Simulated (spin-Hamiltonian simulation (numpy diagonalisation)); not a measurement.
# An O⁻ hole: resonance fields against angle

Each point is a computed resonance of a hole on one oxygen ion (O⁻) at 9.5 GHz for one direction of the field in the zx plane. Spin S = 1/2; g⊥ = 2.0570 and g∥ = 2.0011. Nuclei are left out.

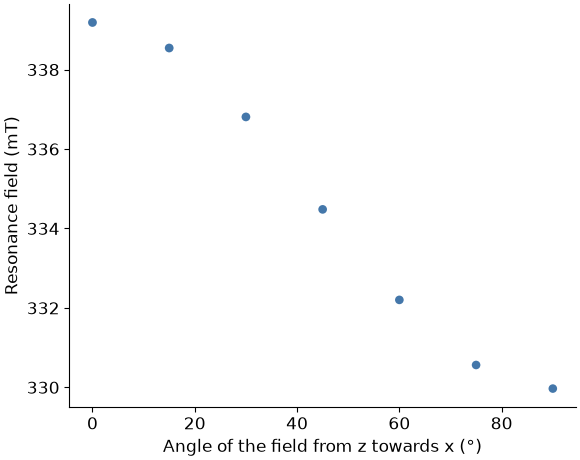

A spin 1/2 has one line at each angle. It sits at 339.2 mT with the field along z and at 330.0 mT along x, which gives g = 2.001 and 2.057 by hν = g μ_B B. In between g follows g² = gz² cos²θ + gx² sin²θ.
